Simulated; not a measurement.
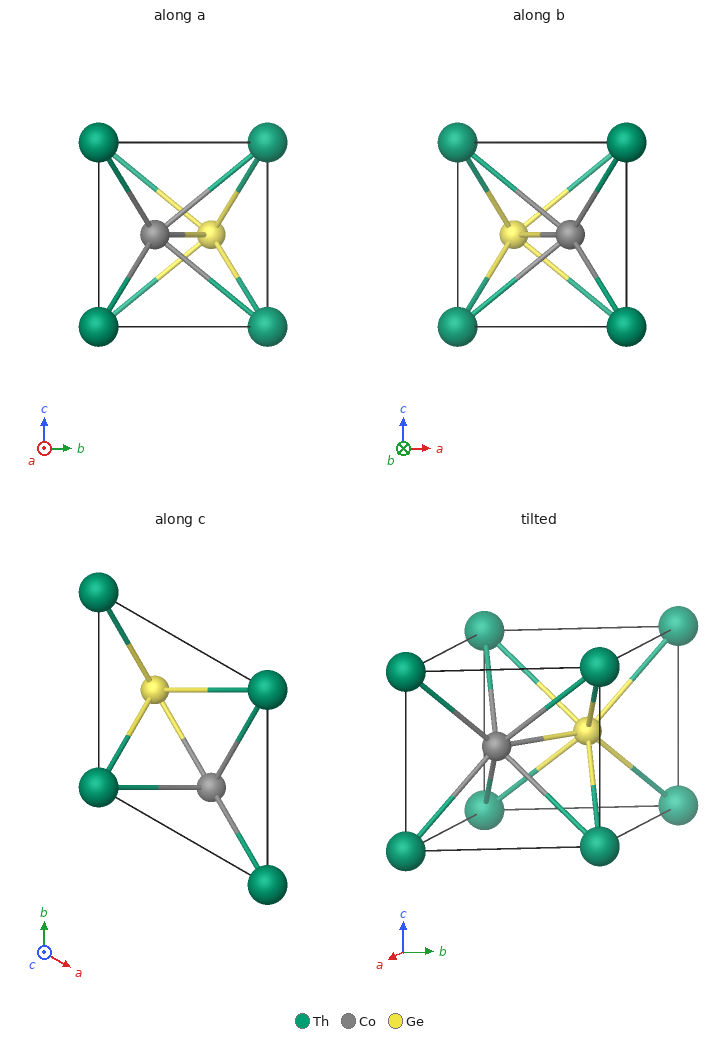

This ball-and-stick model is shown along the a axis, along the b axis, along the c axis and slightly off an axis. The conventional unit cell is drawn as a box.

Lattice parameters: a = 4.0742 Å, b = 4.0742 Å, c = 3.8509 Å, α = 90.000°, β = 90.000°, γ = 120.000°.

Record the structure as a CIF in P1 with every atom of the cell.

Answer.
```cif
data_structure
_symmetry_space_group_name_H-M 'P 1'
_symmetry_Int_Tables_number 1
_cell_length_a 4.0742
_cell_length_b 4.0742
_cell_length_c 3.8509
_cell_angle_alpha 90.000
_cell_angle_beta 90.000
_cell_angle_gamma 120.000
_cell_volume 55.36
loop_
_atom_site_label
_atom_site_type_symbol
_atom_site_fract_x
_atom_site_fract_y
_atom_site_fract_z
_atom_site_occupancy
Th1 Th 0.0000 0.0000 0.0000 1
Co1 Co 0.6667 0.3333 0.5000 1
Ge1 Ge 0.3333 0.6667 0.5000 1
```

The structure comes from a structure type filled with these elements by a generator (whether the compound takes this form wasn't checked). The cell was then strained or its atoms displaced on purpose. It was set up as input for a calculation with the program.

Cost: the PBEsol fixed-volume relaxation behind this (3 atoms in its input) was stopped at its time limit after 34 s of wall time on 4 threads (processor not recorded). The program was a development build.
